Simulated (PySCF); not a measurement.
```xyz
10

C     1.0274    1.5245   -0.9538
C     1.0349    2.6280   -1.7484
B     0.0282    1.3682    0.2245
B     1.8520    2.6841   -3.0677
H    -0.5236    2.3520    0.6624
H    -0.2258    0.2844    0.6958
H     1.6994    0.7016   -1.2358
H     0.3641    3.4515   -1.4656
H     1.5973    3.4887   -3.9331
H     2.7476    1.8886   -3.2391
```

Geometry: PBE0-D4/def2-SVP.

All numbers below come from PySCF 2.14.0, Gaussian-basis quantum chemistry of an isolated molecule with PySCF, energy and nuclear gradient, functional PBE0.

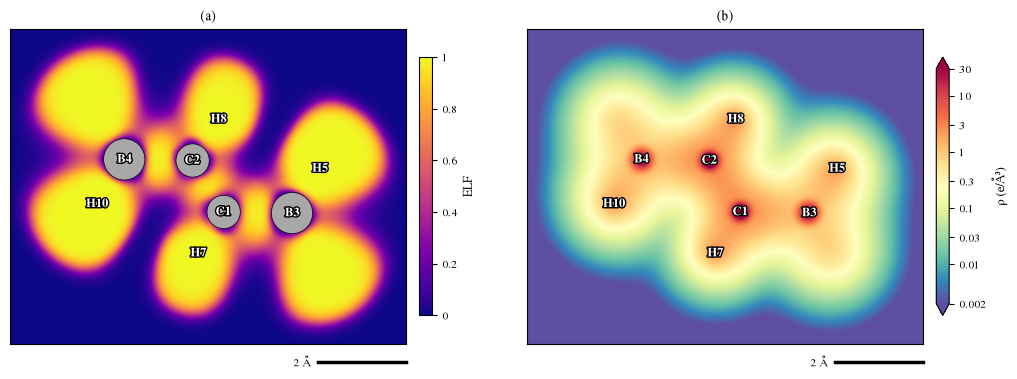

C$_{2}$H$_{6}$B$_{2}$ (SMILES B/C=C/B). (a) electron localisation function; (b) electron density on the plane of atoms C1, C2 and H8. Grey discs cover the atomic cores in the ELF map.

**What do the fields say about this system?**

The section cuts through C, B and H sites.
C–C (1.36 Å): the density is about 2.3 e/Å³ at the midpoint; the ELF peaks at about 0.95 between the atoms; a covalent bond.
C–B (1.55 Å): ρ is about 1.5 e/Å³ halfway; the ELF peaks at about 1 between the atoms: a shared electron pair.
C–H (1.10 Å): ρ at the midpoint is about 2 e/Å³; the ELF climbs to about 1 towards the hydrogen, as it does in any bond to H (an ordinary covalent bond to hydrogen).
B–H (1.21 Å): ρ at the midpoint is about 1.2 e/Å³; the ELF climbs to about 1 towards the hydrogen (a covalent bond by its length).

The PySCF run behind this (10 atoms in its input) took 28 s (wall time) on 2 threads of Intel Xeon Platinum 8259CL (Skylake/Cascade Lake). The host was shared with other jobs.
